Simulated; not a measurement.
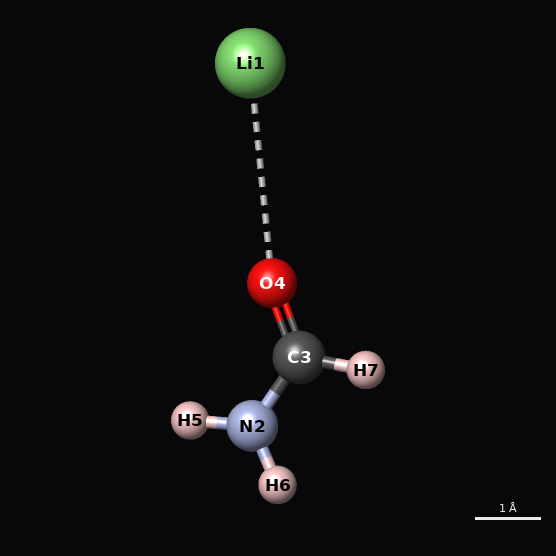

Two molecules or ions; the broken line marks their closest contact (measured against van der Waals radii). The species has charge +1 and is a spin singlet. Geometry: a pair of rigid molecules at a changed separation. Program: an electronic-structure code.

**Which two species are they?**

Li and CH3NO (`NC=O.[Li+]`).

**How long is the contact?**

Li1···O4 is 3.45 Å.

Give the counterpoise-corrected interaction energy (kcal/mol, monomers kept as in the pair) with RHF-CCSD(T) (frozen core)/def2-TZVPPD; ωB97M-V/def2-TZVPPD.

```csv
level,interaction energy (kcal/mol)
RHF-CCSD(T) (frozen core)/def2-TZVPPD,−18.5
ωB97M-V/def2-TZVPPD,−19.0
```

Cost: 6 timed runs behind this needed 3.4 to 39 s of wall time each (median 7.8 s), on 2 threads of Arm Neoverse V1. The hosts were shared with other jobs. The program was a development build.
